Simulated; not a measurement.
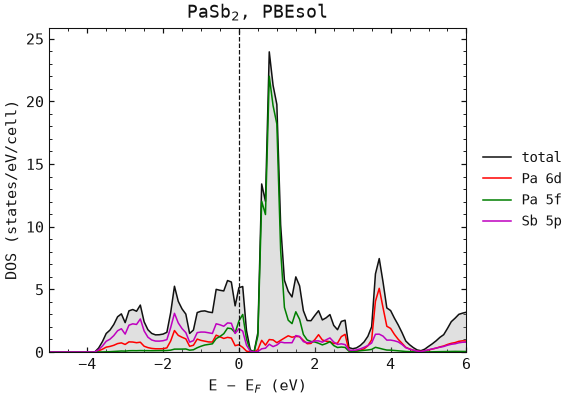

Density of states. Energies are counted from the Fermi level. The partial curves are projected on Löwdin-orthogonalised atomic shells.

System: PaSb2, space group P-3m1, 3 atoms in the cell, CdI2 type.

DFT PBEsol, scalar-relativistic, plane waves, PAW, spin-polarised, 8×8×6 k mesh, 420 eV cutoff.

Question: Metal or insulator, and how many states lie at the Fermi level?

Answer: It is a metal. The density of states at the Fermi level isn't well fixed here: it changes fast, and within 0.3 eV it runs from 0.17 to 5.7 per eV and cell.

Question: Where is the tallest peak in the window, and which states make it?

Answer: The tallest peak in the window is at 0.8 eV; by projected weight it is Pa 5f almost alone.

Question: Where is the centre of the Pa 5f band?

Answer: Over the range shown, the centre of the Pa 5f weight lies 0.8 eV above the Fermi level, and about 10 % of the shell is filled.

The structure was built from a prototype or by substitution, so it need not be a known phase. Some starting moments didn't survive the run. Spin-orbit coupling is left out, which matters for Pa.

A run of the calculation behind this (3 atoms in its input, 3 SCF iterations) took 17 s (wall time) on 4 threads of Arm Neoverse V2, with a peak memory of 0.82 GiB. Launch command: `dft run input.yaml --threads 4 --pin off --max-ram 4096MiB --backend cpu --events-out ev --progress --plain --runs-dir out`. The host was shared with other jobs. The program was a development build.
